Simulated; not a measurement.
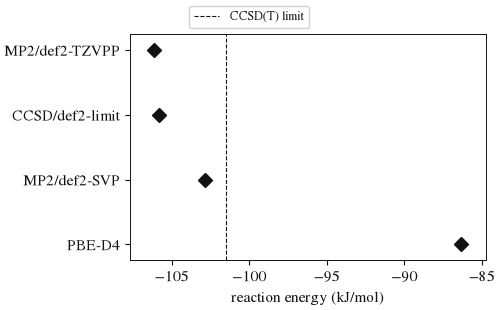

Electronic reaction energy of GaSiPH₆ (P[SiH2][GaH2]) + HF (F) → SiPH₄F (F[SiH2]P) + GaH₃ ([GaH3]) (SMILES in brackets) at several levels (functionals in def2-TZVPP unless a basis is named), isolated molecules at PBE0-D4 triple-zeta geometries, minima by their frequencies, no zero-point or thermal terms. The line is frozen-core CCSD(T) at the basis limit (MP2 extrapolated from triple and quadruple zeta, plus CCSD(T) less MP2 in a smaller set). The distance of MP2/def2-TZVPP and MP2/def2-SVP to the limit includes basis error.

What range do the values span, the line included?

From −106.1 kJ/mol (MP2/def2-TZVPP) to −86.3 kJ/mol (PBE-D4).

Give the values.

| level | kJ/mol | less CCSD(T) limit |
| --- | --- | --- |
| MP2/def2-TZVPP | −106.1 | −4.6 |
| CCSD/def2-limit | −105.8 | −4.3 |
| MP2/def2-SVP | −102.9 | −1.4 |
| PBE-D4 | −86.3 | 15.2 |
| CCSD(T) limit | −101.5 | 0.0 |

Known limits of this run: no scalar relativity up to krypton; outer-core shells are correlated without core-valence functions, which makes the correlated values less sure.
